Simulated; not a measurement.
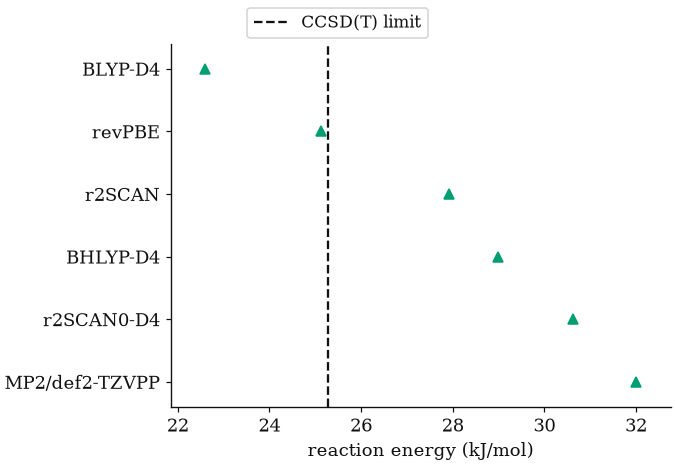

Electronic reaction energy of GeH₄SO ([OH][GeH2][SH]) + SnSiNH₇ (N[SiH2][SnH3]) → GeSiNH₇S (N[SiH2][GeH2][SH]) + SnH₄O ([OH][SnH3]) (SMILES in brackets) at several levels (functionals in def2-TZVPP unless a basis is named), isolated molecules at PBE0-D4 triple-zeta geometries, minima by their frequencies, no zero-point or thermal terms. The line is frozen-core CCSD(T) at the basis limit (MP2 extrapolated from triple and quadruple zeta, plus CCSD(T) less MP2 in a smaller set). No dispersion term is added to revPBE and r2SCAN. The distance of MP2/def2-TZVPP to the limit includes basis error. Core potentials past Kr. The limit lies 4.6 kJ/mol from CCSD(T)/def2-TZVPP, so the line itself is uncertain by a part of that.

**What range do the values span, the line included?**

From 22.6 kJ/mol (BLYP-D4) to 32.0 kJ/mol (MP2/def2-TZVPP).

**Give the values.**

```
         level  kJ/mol  less CCSD(T) limit
       BLYP-D4    22.6                −2.7
        revPBE    25.1                −0.1
        r2SCAN    27.9                 2.7
      BHLYP-D4    29.0                 3.7
    r2SCAN0-D4    30.6                 5.4
MP2/def2-TZVPP    32.0                 6.7
 CCSD(T) limit    25.3                 0.0
```

Known limits of this run: no scalar relativity up to krypton; outer-core shells are correlated without core-valence functions, which makes the correlated values less sure; spin-orbit coupling is left out, and with Sn it can shift these values; one conformer of each flexible molecule.
